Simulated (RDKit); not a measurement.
# C2H2Cl2 (SMILES Cl/C=C\Cl): levels of theory compared

We compute a comparison of 3 runs (MMFF94, UFF, extended Hückel) of C2H2Cl2. 

The calculation is run with RDKit 2026.09.1.

1 further run of the same task is left out (set aside as unsound or not needed).

## 1. The molecule

C2H2Cl2 has 6 atoms, charge 0, and is taken as a singlet. As SMILES, `Cl/C=C\Cl`. Geometry: relaxed at GFN2-xTB.

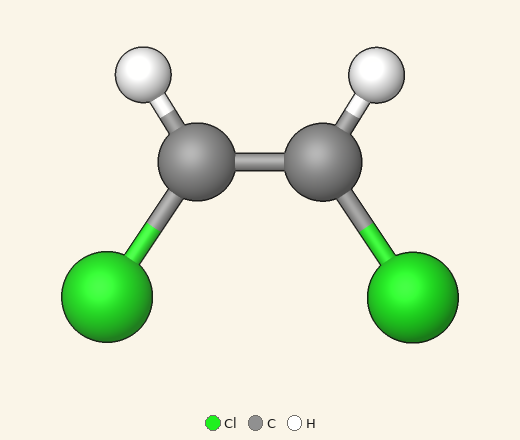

Viewed from a chosen angle; chlorine green, carbon grey, hydrogen white.

## 2. The energy at MMFF94 (run 1)

mol.sdf

```

     RDKit          3D

  6  5  0  0  0  0  0  0  0  0999 V2000
    0.6871   -1.8710   -0.4488 Cl  0  0  0  0  0  0  0  0  0  0  0  0
    0.6497   -0.2122   -0.0256 C   0  0  0  0  0  0  0  0  0  0  0  0
   -0.4681    0.4872    0.1041 C   0  0  0  0  0  0  0  0  0  0  0  0
   -2.0313   -0.1697   -0.1326 Cl  0  0  0  0  0  0  0  0  0  0  0  0
    1.6187    0.2340    0.1315 H   0  0  0  0  0  0  0  0  0  0  0  0
   -0.4561    1.5317    0.3714 H   0  0  0  0  0  0  0  0  0  0  0  0
  2  1  1  0
  3  2  2  0
  4  3  1  0
  5  2  1  0
  6  3  1  0
M  END
$$$$
```

run.py

```python
# MMFF94 energy with RDKit
import json
import numpy as np
from rdkit import Chem
from rdkit.Chem import AllChem

molecule = Chem.MolFromMolFile("mol.sdf", removeHs=False)
symbols = [a.GetSymbol() for a in molecule.GetAtoms()]
start = molecule.GetConformer().GetPositions().copy()

props = AllChem.MMFFGetMoleculeProperties(molecule, mmffVariant="MMFF94")
ff = AllChem.MMFFGetMoleculeForceField(molecule, props)
e = ff.CalcEnergy()
g = np.array(ff.CalcGrad()).reshape(-1, 3)
print(f"MMFF94 energy {e:.5f} kcal/mol, gradient norm {np.linalg.norm(g):.4f} kcal/mol/angstrom")
print("atom  type  charge   gradient")
for i, a in enumerate(symbols):
    print(f"{a:<2}{i + 1:<3} {props.GetMMFFAtomType(i):4d} {props.GetMMFFPartialCharge(i):8.4f}  " + " ".join(f"{c:9.4f}" for c in g[i]))
names = ["Bond", "Angle", "StretchBend", "Oop", "Torsion", "VdW", "Ele"]
terms = []
for name in names:
    for other in names:
        getattr(props, f"SetMMFF{other}Term")(other == name)
    terms.append(AllChem.MMFFGetMoleculeForceField(molecule, props).CalcEnergy())
    print(f"{name:<12} {terms[-1]:11.5f} kcal/mol")
json.dump(dict(symbols=symbols, start=start.tolist(), energy=e, gradient=g.tolist(), charges_other=[props.GetMMFFPartialCharge(i) for i in range(len(symbols))], atom_types=[str(props.GetMMFFAtomType(i)) for i in range(len(symbols))], energy_term_names=names, energy_terms=terms), open("results.json", "w"))
```

On the command line:

```console
$ python run.py
```

Output:

```text
MMFF94 energy 3.82386 kcal/mol, gradient norm 15.9525 kcal/mol/angstrom
atom  type  charge   gradient
Cl1     12  -0.1400    -8.1507    1.4393   -0.0112
C 2      2  -0.0100    -0.8549    3.7963    0.9155
C 3      2  -0.0100     3.9650    0.7712    0.4079
Cl4     12  -0.1400     4.8674   -6.4912   -1.4332
H 5      5   0.1500    -5.3976    3.7343    0.7491
H 6      5   0.1500     5.5708   -3.2499   -0.6281
Bond             0.09220 kcal/mol
Angle            0.92386 kcal/mol
StretchBend     -0.17967 kcal/mol
Oop              0.00000 kcal/mol
Torsion          0.00002 kcal/mol
VdW              2.06517 kcal/mol
Ele              0.92228 kcal/mol
```

Wall time 0.2 s (1 thread of Arm Neoverse V1, shared host).

## 3. The energy at UFF (run 2)

mol.xyz

```xyz
6

Cl     0.687080    -1.870970    -0.448760
C      0.649690    -0.212230    -0.025650
C     -0.468110     0.487250     0.104060
Cl    -2.031290    -0.169700    -0.132560
H      1.618730     0.233960     0.131510
H     -0.456110     1.531700     0.371400
```

run.py

```python
# UFF energy with RDKit
import json
import numpy as np
from rdkit import Chem
from rdkit.Chem import AllChem
from rdkit.Chem import rdDetermineBonds

mol = Chem.MolFromXYZFile("mol.xyz")
rdDetermineBonds.DetermineBonds(mol, charge=0)
print("perceived SMILES:", Chem.MolToSmiles(Chem.RemoveHs(mol)))
symbols = [a.GetSymbol() for a in mol.GetAtoms()]
start = mol.GetConformer().GetPositions().copy()

ff = AllChem.UFFGetMoleculeForceField(mol)
e = ff.CalcEnergy()
g = np.array(ff.CalcGrad()).reshape(-1, 3)
print(f"UFF energy {e:.5f} kcal/mol, gradient norm {np.linalg.norm(g):.4f} kcal/mol/angstrom")
json.dump(dict(symbols=symbols, start=start.tolist(), energy=e, gradient=g.tolist()), open("results.json", "w"))
```

On the command line:

```console
$ python run.py
```

Output:

```text
perceived SMILES: Cl/C=C\Cl
UFF energy 3.58369 kcal/mol, gradient norm 48.8592 kcal/mol/angstrom
```

Run time: 0.2 s. Hardware: 1 thread of Arm Neoverse V1, shared host.

## 4. Energy and one-electron properties at extended Hückel (run 3)

mol.xyz is that of step 3.

ff.py

```python
# eht eht with RDKit
import json
import numpy as np
from rdkit import Chem
from rdkit.Chem import AllChem
from rdkit.Chem import rdDetermineBonds
from rdkit.Chem import rdEHTTools

mol = Chem.MolFromXYZFile("mol.xyz")
symbols = [a.GetSymbol() for a in mol.GetAtoms()]
start = mol.GetConformer().GetPositions().copy()

ok, res = rdEHTTools.RunMol(mol, keepOverlapAndHamiltonianMatrices=True)
if not ok:
    raise RuntimeError("the extended Hueckel run failed")
eps = np.array(res.GetOrbitalEnergies())
nel = res.numElectrons
homo = (nel + 1) // 2 - 1
print(f"{res.numOrbitals} orbitals, {nel} valence electrons, sum of one-electron energies {res.totalEnergy:.4f} eV")
for i in range(max(0, homo - 5), min(len(eps), homo + 4)):
    print(f"{i + 1:4d} {eps[i]:10.4f} eV", "(HOMO)" if i == homo else "(LUMO)" if i == homo + 1 else "")
q = np.array(res.GetAtomicCharges())
print("Mulliken charges:", " ".join(f"{a}{i + 1}={c:+.3f}" for i, (a, c) in enumerate(zip(symbols, q))))
op = res.GetReducedOverlapPopulationMatrix()
pairs = [(k, i, op[i * (i + 1) // 2 + k]) for i in range(len(symbols)) for k in range(i) if abs(op[i * (i + 1) // 2 + k]) > 0.1]
print("reduced overlap populations above 0.1")
for k, i, p in pairs:
    print(f"  {symbols[k]}{k + 1}-{symbols[i]}{i + 1} {p:7.3f}")
json.dump(dict(symbols=symbols, start=start.tolist(), energy=res.totalEnergy * 23.060548, homo=eps[homo], lumo=eps[homo + 1] if homo + 1 < len(eps) else None, orbital_energies=eps.round(4).tolist(), charges_mulliken=q.tolist(), bond_orders=[[k + 1, i + 1, round(p, 4)] for k, i, p in pairs], nel=nel), open("results.json", "w"))
```

On the command line:

```console
$ python ff.py
```

Output:

```text
18 orbitals, 24 valence electrons, sum of one-electron energies -427.2955 eV
   7   -14.9251 eV
   8   -14.3947 eV
   9   -14.3807 eV
  10   -13.1996 eV
  11   -13.0455 eV
  12   -11.5624 eV (HOMO)
  13    -6.8566 eV (LUMO)
  14     4.1384 eV
  15    10.3788 eV
Mulliken charges: Cl1=-0.089 C2=+0.068 C3=+0.068 Cl4=-0.089 H5=+0.021 H6=+0.021
reduced overlap populations above 0.1
  Cl1-C2   0.732
  Cl1-C3  -0.133
  C2-C3   1.297
  C2-Cl4  -0.133
  C3-Cl4   0.732
  C2-H5   0.803
  C3-H6   0.803
```

It took 0.18 s on 1 thread of Arm Neoverse V1, shared host.

Atomic charges (e):

| atom | Mulliken |
| --- | --- |
| Cl1 | -0.089 |
| C2 | +0.068 |
| C3 | +0.068 |
| Cl4 | -0.089 |
| H5 | +0.021 |
| H6 | +0.021 |

## 5. All runs side by side

| run | level | task | energy (Eh) | largest force (eV/Å) | wall time |
| --- | --- | --- | --- | --- | --- |
| 1 | MMFF94 | energy | 0.006094 | 0.359 | 0.2 s |
| 2 | UFF | energy | 0.005711 | 1.185 | 0.2 s |
| 3 | extended Hückel | properties | -15.702819 | – | 0.18 s |

## 6. What came out

```
                      quantity         value
run 3: sum of orbital energies  -15.70282 Eh
            run 3: HOMO energy     -11.56 eV
            run 3: LUMO energy      -6.86 eV
          run 3: HOMO–LUMO gap       4.71 eV
```

**Reading.** Force-field and semi-empirical energies have zeros of their own, so their totals don't compare. All runs together took 0.58 s, the longest 0.2 s.
